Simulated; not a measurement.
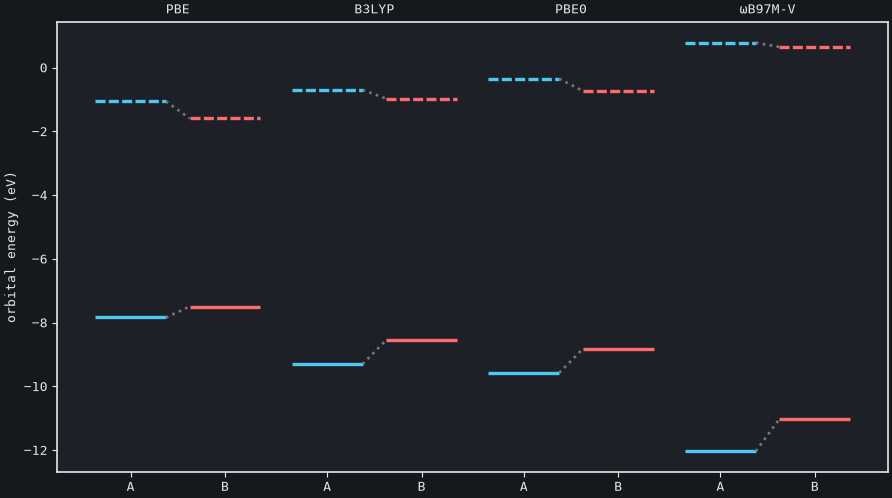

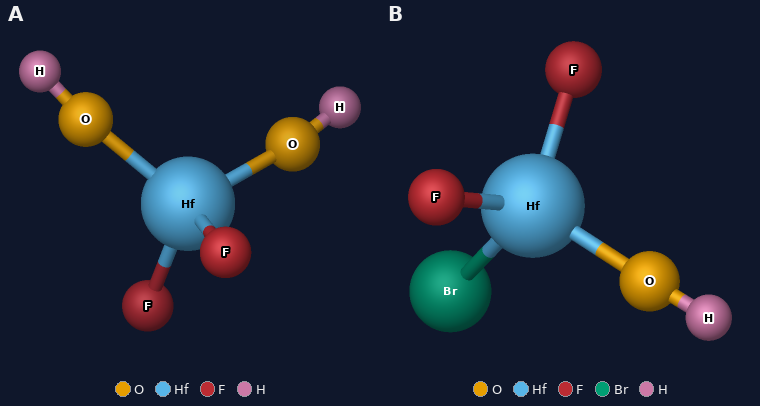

One change: A, HfH₂O₂F₂ (SMILES [OH][Hf]([OH])([F])[F]), becomes B, HfHOBrF₂ (SMILES [OH][Hf]([F])([F])[Br]). OH on Hf is replaced by Br. HOMO (solid) and LUMO (dashed) computed in def2-TZVPP at PBE0-D4/def2-TZVP geometries, both minima by their frequencies, gas phase. Empty levels above zero depend strongly on the basis.

What does the change do to HOMO and LUMO?

Answer. PBE: the HOMO rises by 0.34 eV, the LUMO falls by 0.53 eV, and the separation goes from 6.78 to 5.90 eV. B3LYP: the HOMO rises by 0.75 eV, the LUMO falls by 0.27 eV, and the separation goes from 8.60 to 7.57 eV. PBE0: the HOMO rises by 0.75 eV, the LUMO falls by 0.38 eV, and the separation goes from 9.23 to 8.09 eV. ωB97M-V: the HOMO rises by 1.01 eV, the LUMO falls by 0.13 eV, and the separation goes from 12.81 to 11.67 eV.

Do the functionals agree on the effect?

Answer. They agree on the direction for both levels; the HOMO shift lies between 0.34 and 1.01 eV and the LUMO shift between −0.53 and −0.13 eV, while the separations themselves differ by up to 6.0 eV between functionals.

Known limits of this run: core potentials past krypton; spin-orbit coupling is left out, and with Hf it can shift these values.
